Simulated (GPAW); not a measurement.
# Electron bands of TiO₂

A single layer of TiO₂ with a hexagonal cell, 2.3 Å from its lowest to its highest nuclei, a = 2.879 Å in the plane. These bands were calculated in GPAW with the PBE functional (a plane-wave cutoff of 600 eV). Dots are the computed points. Zero is the top of the valence band.

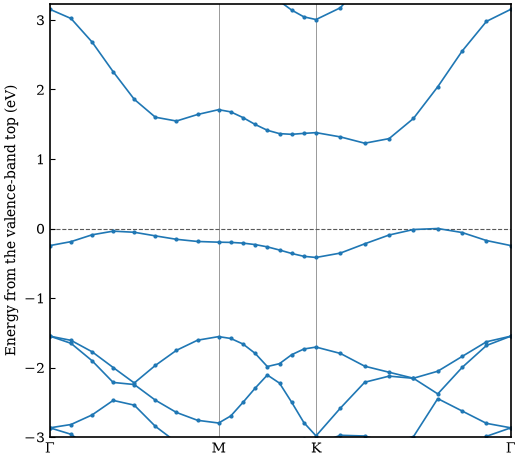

On the lines shown, the highest filled state is between Γ and K (about 37 % of the way from Γ), the lowest empty one between K and Γ (about 25 % of the way from K). That makes an indirect gap of 1.23 eV. Vertical transitions start at 1.39 eV, between K and Γ (about 38 % of the way from K). The uppermost valence band stands alone and spans 0.4 eV. PBE as a rule gives too small a gap, so the measured one is probably larger.

Measured cost of this study's runs, whether or not they are used above (GPAW, PBE, TiO2, 3 atoms, cutoff 600 eV), all on 4 MPI ranks of Arm Neoverse V2, shared host:

| run | k-mesh | wall time |
| --- | --- | --- |
| SCF | 12×12×1 | 9.1 s |
| bands | – | 7.8 s |

Each time is that of one step. Some steps read the files of earlier runs, which need not all be listed here.
